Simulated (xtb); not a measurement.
**SiClF2 (SMILES F[Si](F)Cl) at GFN2-xTB**

We compute an optimisation with harmonic vibrations of SiClF2. 

The results are computed with xtb 6.7.1.

8 further runs of the same task are left out: 8 set aside as unsound or not needed.

**1. The system as given**

SiClF2 has 4 atoms, charge 0, and is taken as a doublet. As SMILES, `F[Si](F)Cl`. Geometry: relaxed at PBE0-D4/def2-TZVP. The run starts from this shape.

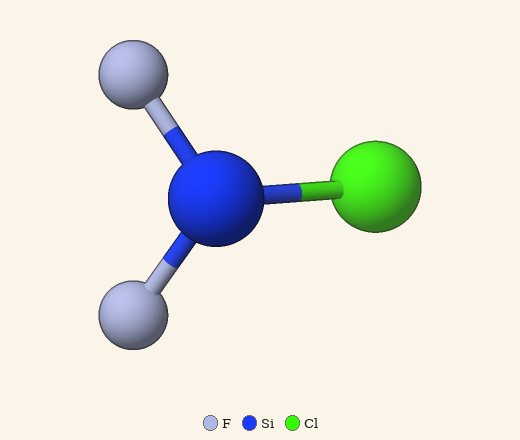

The structure, seen from a chosen angle (fluorine light blue, silicon blue, chlorine green).

**2. An optimisation with harmonic vibrations at GFN2-xTB**

File detailed.inp:

```
$chrg 0
$spin 1
$end
```

File geom.xyz:

```xyz
4
start
F      1.30820000     0.12900000     0.79800000
Si     0.22120000    -0.31650000    -0.26570000
F     -0.87180000    -1.15740000     0.51490000
Cl    -0.65760000     1.34490000    -1.04730000
```

Command:

```
$ xtb geom.xyz --ohess vtight -I detailed.inp --parallel 1 > run.log
```

The program printed:

```text
* xtb version 6.7.1
[...]
          :  # basis functions                  28          :
[...]
          :  # electrons                        25          :
[...]
          :  Hamiltonian                  GFN2-xTB          :
[...]
          :  net charge                          0          :
          :  unpaired electrons                  1          :
[...]
   *** convergence criteria satisfied after 12 iterations ***
[...]
   *** GEOMETRY OPTIMIZATION CONVERGED AFTER 9 ITERATIONS ***
[...]
   *** convergence criteria satisfied after 3 iterations ***
[...]
         ::                     SUMMARY                     ::
         :::::::::::::::::::::::::::::::::::::::::::::::::::::
         :: total energy             -15.834925445438 Eh    ::
         :: gradient norm              0.000024958190 Eh/a0 ::
         :: HOMO-LUMO gap              4.392174274216 eV    ::
         ::.................................................::
         :: SCC energy               -15.867167521421 Eh    ::
         :: -> isotropic ES            0.032360096876 Eh    ::
         :: -> anisotropic ES         -0.000661817030 Eh    ::
         :: -> anisotropic XC         -0.003039963060 Eh    ::
         :: -> dispersion             -0.002242934474 Eh    ::
         :: repulsion energy           0.032242075983 Eh    ::
         :: add. restraining           0.000000000000 Eh    ::
         :: total charge               0.000000000000 e     ::
         :::::::::::::::::::::::::::::::::::::::::::::::::::::
[...]
        13        1.0000           -0.3575393              -9.7291 (HOMO)
        14                         -0.1961298              -5.3370 (LUMO)
[...]
     #   Z          covCN         q      C6AA      α(0)
     1   9 F        0.705    -0.219    11.443     3.994
     2  14 Si       2.215     0.570   175.303    28.364
     3   9 F        0.705    -0.219    11.443     3.994
     4  17 Cl       0.805    -0.132   103.160    15.537
[...]
     #   Z sym  total        # sym  WBO       # sym  WBO       # sym  WBO
 ---------------------------------------------------------------------------
     1   9 F    1.254 --     2 Si   1.141
     2  14 Si   3.476 --     4 Cl   1.195     1 F    1.141     3 F    1.141
     3   9 F    1.254 --     2 Si   1.141
     4  17 Cl   1.322 --     2 Si   1.195
 ---------------------------------------------------------------------------
[...]
molecular dipole:
                 x           y           z       tot (Debye)
 q only:        0.216      -0.220      -0.663
   full:       -0.004       0.133      -0.575       1.501
molecular quadrupole (traceless):
[...]
 projected vibrational frequencies (cm⁻¹)
eigval :       -0.00    -0.00    -0.00    -0.00     0.00     0.00
eigval :      150.14   206.43   282.12   522.28   822.48   836.38
 reduced masses (amu)
   1: 28.16   2: 27.39   3: 19.51   4: 31.99   5: 27.68   6: 22.24   7: 24.09   8: 24.52
   9: 22.75  10: 30.57  11: 22.70  12: 23.02
 IR intensities (km·mol⁻¹)
   1:  0.30   2:  0.01   3:  0.68   4:  0.18   5:  0.26   6:  0.15   7:  4.04   8: 34.54
   9: 35.37  10: 54.19  11:220.78  12:214.47
[...]
         ::                  THERMODYNAMIC                  ::
         :::::::::::::::::::::::::::::::::::::::::::::::::::::
         :: total free energy         -15.857387713213 Eh   ::
         ::.................................................::
         :: total energy              -15.834925445460 Eh   ::
         :: zero point energy           0.006424027264 Eh   ::
         :: G(RRHO) w/o ZPVE           -0.028886295018 Eh   ::
         :: G(RRHO) contrib.           -0.022462267753 Eh   ::
         :::::::::::::::::::::::::::::::::::::::::::::::::::::
[...]
          | TOTAL ENERGY              -15.834925445460 Eh   |
          | TOTAL ENTHALPY            -15.822738885431 Eh   |
          | TOTAL FREE ENERGY         -15.857387713213 Eh   |
          | GRADIENT NORM               0.000025986512 Eh/α |
[...]
```

Standard error:

```text
normal termination of xtb
```

It also wrote vibspectrum:

```text
$vibrational spectrum
#  mode     symmetry     wave number   IR intensity    selection rules
#                         cm**(-1)      (km*mol⁻¹)        IR
     1                      -0.00         0.00000          -
     2                      -0.00         0.00000          -
     3                      -0.00         0.00000          -
     4                      -0.00         0.00000          -
     5                       0.00         0.00000          -
     6                       0.00         0.00000          -
     7        a            150.14         4.03878         YES
     8        a            206.43        34.54100         YES
     9        a            282.12        35.36916         YES
    10        a            522.28        54.18753         YES
    11        a            822.48       220.78306         YES
    12        a            836.38       214.46796         YES
$end
```

It also wrote xtbopt.xyz:

```text
4
 energy: -15.834925445438 gnorm: 0.000024958190 xtb: 6.7.1
F            1.26238905174248        0.09114577273625        0.82516406291314
Si           0.21751777616108       -0.29610776735858       -0.32957087477921
F           -0.82298306034277       -1.13938410124537        0.55438725344310
Cl          -0.65692376790986        1.34434609569317       -1.05008044157703
```

Run time: 0.17 s. Hardware: 1 thread of Intel Xeon Platinum 8259CL at 2.50GHz (Skylake/Cascade Lake), shared host.

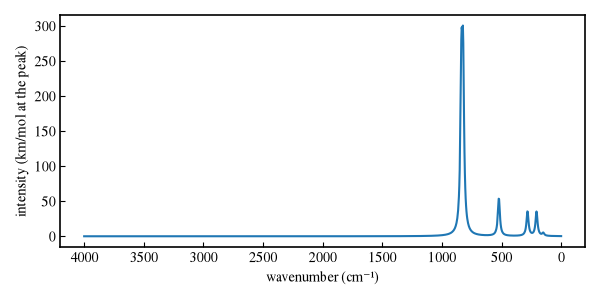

Harmonic infrared spectrum, unscaled, lines broadened by 10 cm⁻¹.

**3. Summary of results**

At GFN2-xTB:

| quantity | value |
| --- | --- |
| total energy at the end | -15.83493 Eh |
| dipole moment | 1.50 D |
| HOMO energy (partly filled) | -9.73 eV |
| LUMO energy | -5.34 eV |
| dispersion energy | -5.89 kJ/mol |
| mean polarisability (D4 model) | 51.9 bohr³ |
| lowest harmonic wavenumber | 150 cm⁻¹ |
| highest harmonic wavenumber | 836 cm⁻¹ |
| zero-point energy | 16.9 kJ/mol |

At the final geometry: Bond lengths: F1–Si2 1.605 Å, Si2–F3 1.605 Å, Si2–Cl4 1.994 Å. Angles: F1–Si2–F3 98.8°, F1–Si2–Cl4 110.3°, F3–Si2–Cl4 110.3°. All 6 modes are real, so the shape is a minimum at this level. Mulliken charges run from -0.22 on F3 to +0.57 on Si2.
